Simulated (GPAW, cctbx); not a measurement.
## How far are the atoms of (LiCl)2(MgS)2 from free atoms?

Question: by how much does bonding change the X-ray structure factors of (LiCl)2(MgS)2, how firmly does DFT give the change, and what does a routine refinement make of it?

The cell is a (LiCl)2(MgS)2 superlattice along [001] of the rock-salt type, started at the mean lattice constant and relaxed freely, with no substrate. All numbers below are calculated.

**1. Relax the structure**

The density hangs on the geometry, so cell and atoms are relaxed first, with the symmetry held. The cutoff is set higher than for the density because stress converges slowly with plane waves.

Settings: GPAW 26.7.0, PBE, 670 eV, 6×6×3 k-points (along the axes of the calculation cell), Fermi–Dirac width 0.05 eV, BFGS to 0.03 eV/Å.

```text
cell
1.0
     3.669884194    0.000000000    0.000000000
     0.000000000    3.669884194    0.000000000
     0.000000000    0.000000000   10.380000000
Li Cl Mg S
2 2 2 2
Direct
0.500000000 0.000000000 0.875000000
0.000000000 0.500000000 0.125000000
0.000000000 0.500000000 0.875000000
0.500000000 0.000000000 0.125000000
0.500000000 0.000000000 0.375000000
0.000000000 0.500000000 0.625000000
0.000000000 0.500000000 0.375000000
0.500000000 0.000000000 0.625000000
```

```console
$ OMP_NUM_THREADS=1 mpirun -n 4 gpaw python run.py > gpaw.log
```

```text
BFGS:    0      -31.720811        0.342608
BFGS:    1      -31.730092        0.308149
BFGS:    2      -31.768356        0.045787
BFGS:    3      -31.768576        0.036437
...
BFGS:    9      -31.770173        0.034697
BFGS:   10      -31.770462        0.030153
BFGS:   11      -31.770790        0.026998
cell  3.6691 3.6691 10.4343  90.00 90.00 90.00
volume 140.469 A^3, largest force 0.027 eV/A, largest stress 0.20 GPa
```

After 11 steps the volume has changed by +0.5 % and the energy by -0.050 eV; the largest stress left is 0.20 GPa. It took 5.4 min on 4 cores of Arm Neoverse N1 (shared host), peak memory 1.2 GiB.

Relaxed structure: P4/nmm (no. 129, origin choice 1), a = 3.6691 Å, b = 3.6691 Å, c = 10.4343 Å, α = 90.00°, β = 90.00°, γ = 90.00°.

```
atom  mult.    x    y       z
 Cl1      2    0  1/2  0.8770
  S1      2    0  1/2  0.3722
 Mg1      2  1/2    0  0.3807
 Li1      2  1/2    0  0.8697
```

**2. The all-electron density**

X-rays see the whole electron density, so the PAW density is rebuilt with its core regions. Subtracting spherical free atoms from the same code cancels the cores and leaves the deformation density Δρ, the part due to bonding.

Settings: PBE, 550 eV, 7×7×3 k-points (along the axes of the calculation cell), Fermi–Dirac width 0.05 eV; primitive cell of 8 atoms.

```console
$ OMP_NUM_THREADS=1 mpirun -n 4 gpaw python run.py > gpaw.log
```

```text
|iter:   1|       0s |  -32.482210 | +0.06 |       |
|iter:   2|       2s |  -32.327681 | -1.81 | -1.17 |
|iter:   3|       4s |  -31.732589 | -1.08 | -1.21 |
...
|iter:   7|      11s |  -31.749291c| -5.17 | -3.40 |
|iter:   8|      13s |  -31.749296c| -6.27 | -3.84 |
|iter:   9|      15s |  -31.749296c| -7.43c| -4.43c|
```

```text
grid (40, 40, 120)  electrons 96.000  moved by bonding 1.362 e
deformation density beyond 0.5 A of the nuclei: max 0.085, min -0.061 e/A^3
atom        x       y       z   Voronoi charge  moment
Cl1    0.0000  0.5000  0.8770     -0.152       0.00
Cl2    0.5000  0.0000  0.1230     -0.152       0.00
S 3    0.0000  0.5000  0.3722     -0.380       0.00
S 4    0.5000  0.0000  0.6278     -0.380       0.00
Mg5    0.5000  0.0000  0.3807      0.399       0.00
Mg6    0.0000  0.5000  0.6193      0.399       0.00
Li7    0.5000  0.0000  0.8697      0.134       0.00
Li8    0.0000  0.5000  0.1303      0.134       0.00
mean inner potential of superposed free atoms 12.563 V
total magnetic moment 0.000 muB
```

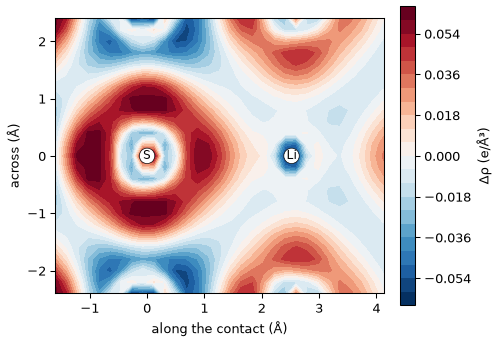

Deformation density in a plane through the shortest contact of the S atom at the origin; red gains electrons, blue loses them.

S gains most (-0.38 e) and Mg loses most (+0.40 e), which isn't the order of electronegativity: valence and coordination count too, and Voronoi cells cut space at the midplane whatever the atoms' sizes. Such charges fall far short of formal ones, since overlapping free atoms already put density on their neighbours. Along the shortest contact from the S atom at the map's origin, S–Li at 2.52 Å, Δρ is +0.05 e/Å³ at the midpoint and highest, +0.06, 0.94 Å from S (points within 0.5 Å of a nucleus left out): little piles up between the atoms. At the midpoints of other shortest contacts it is +0.05 (S–Mg, 2.58 Å), +0.02 (Cl–Li, 2.60 Å) and +0.01 (Cl–Mg, 2.69 Å) e/Å³. Point values carry grid noise of about 0.01 e/Å³. The run needed 9 iterations, 26 s.

**3. Structure factors**

The Fourier components of Δρ, added to those of the free atoms, give the static X-ray structure factors; the Mott–Bethe relation turns them into the Fourier components V of the potential that fast electrons feel.

```text
static structure factors of the conventional cell: F in electrons, V (Mott-Bethe) in volts
   h  k  l      d  |F| table  |F| free   |F| DFT   change   |V| free  |V| DFT  change %
   0  0  1 10.4343    11.044    11.077    11.052   -0.025     0.983    1.072      9.0
   0  0  2  5.2172     0.953     0.959     0.938   -0.021     0.054    0.073     33.9
   0  0  3  3.4781     9.289     9.331     9.255   -0.076     0.688    0.718      4.4
   1  0  1  3.4613    11.152    11.178    10.820   -0.358     0.592    0.731     23.6
   1  0  2  3.0012    28.118    28.160    28.956    0.796     2.317    2.083    -10.1
   0  0  4  2.6086    68.098    68.145    68.540    0.395     6.092    6.004     -1.4
   1  1  0  2.5944    68.239    68.286    68.644    0.358     6.087    6.008     -1.3
   1  0  3  2.5242    14.172    14.161    14.111   -0.050     0.883    0.894      1.2
   1  1  1  2.5178     8.689     8.686     8.660   -0.027     0.552    0.557      1.0
   1  1  2  2.3231     0.802     0.800     0.819    0.018     0.039    0.036     -8.4
   1  0  4  2.1260     2.284     2.281     2.273   -0.008     0.138    0.139      0.8
   0  0  5  2.0869     8.277     8.244     8.258    0.013     0.434    0.432     -0.4
   1  1  3  2.0796     8.008     7.993     7.884   -0.110     0.435    0.450      3.6
   1  1  4  1.8395    57.783    57.794    57.576   -0.218     4.172    4.196      0.6
```

The largest X-ray change is +0.80 e on 102, 2.8 % of |F|. For electrons V goes as (Z − F)/g², so a change of F counts against Z − F, which is small at low angle and wherever the atoms' terms cancel: |V| of 101 moves by +23.6 % (0.59 to 0.73 V) against -3.2 % in |F|. The tabulated Hartree–Fock atoms differ from the free DFT atoms by up to 0.05 e, so the choice of reference atom matters too.

**4. How cheap can the run be?**

Cheaper settings are set against the first, tightest run to find what the result needs. Some rows differ from it in more than one setting, so each label gives them all, and single effects show between rows that share the rest.

| run | ΔF 102 (e) | ΔF 004 (e) | ΔF 101 (e) | q(S) (e) | moved (e) | time |
| --- | --- | --- | --- | --- | --- | --- |
| 550 eV 7×7×3 | +0.796 | +0.395 | -0.358 | -0.380 | 1.362 | 26 s |
| 250 eV 5×5×2 | +0.792 | +0.394 | -0.357 | -0.379 | 1.352 | 10 s |
| 350 eV 5×5×2 | +0.796 | +0.394 | -0.359 | -0.380 | 1.350 | 12 s |

Within 0.02 e of the base on all three: 250 eV 5×5×2 and 350 eV 5×5×2. The largest error, 0.004 e, comes with 250 eV 5×5×2. Times are from shared hosts.

**5. Refining ordinary atoms against data with bonding**

Routine crystallography fits spherical atoms. To see the bias, intensities are simulated from tabulated atoms plus the DFT change ΔF, so that bonding alone can misfit (4680 reflections of the full sphere, merged to the counts below, to 0.5 Å, 1 % proportional noise plus counting noise, assumed isotropic U as listed, Δρ smeared by the mean U) and refined with cctbx over different ranges.

```
                    range  data      R1  GooF  U Cl1 (true 0.0091)  U S1 (true 0.0093)  U Mg1 (true 0.0101)  U Li1 (true 0.0132)  largest shift (Å)  Δρ max, min (e/Å³)
                 all data   411  0.0073  1.24               0.0091              0.0093               0.0101               0.0134             0.0002         0.19, -0.14
 low resolution, d > 0.84   105  0.0065  1.78               0.0090              0.0092               0.0099               0.0132             0.0007         0.10, -0.07
     high order, d < 0.75   275  0.0082  0.97               0.0092              0.0094               0.0103               0.0134             0.0015         0.11, -0.10
occupancies free, d > 0.7   165  0.0063  1.53               0.0090              0.0092               0.0101               0.0139             0.0004         0.09, -0.08
```

With all data GooF is 1.24, diluted by the many high-angle data; the misfit shows at low resolution; the top residual peak lies 1.18 Å from S and 1.40 Å from Mg, between them. No U is off by more than 3 s.u. at low resolution. With Cl1 held at 1 and the scale free, the other occupancies refine to S1 0.999(0.002), Mg1 1.003(0.002) and Li1 1.014(0.011), within three s.u. of full.

**6. Answer**

Bonding moves 1.36 e in the primitive cell of (LiCl)2(MgS)2 and changes the structure factors of the conventional cell in the table above by at most 0.80 e (102, 2.8 %), and among reflections above 2 % of the strongest by up to 3.2 % (101). The shortest bond, S–Li, has Δρ = +0.05 e/Å³ at its midpoint. Within 0.02 e of the base on all three: 250 eV 5×5×2 and 350 eV 5×5×2. The largest error, 0.004 e, comes with 250 eV 5×5×2. With all data GooF is 1.24, diluted by the many high-angle data. Limits: static density, frozen cores, no spin–orbit coupling.

[Outputs are excerpts: Python notices, other lines and further rows are left out; steps that failed or that the build refused (PBEsol, TPSS) are not shown.]

[Logs are printed without paths, hosts, clocks, repeated set-up lines and the standing remarks that a program may print on its own settings, such as how far it seeks lower states.]
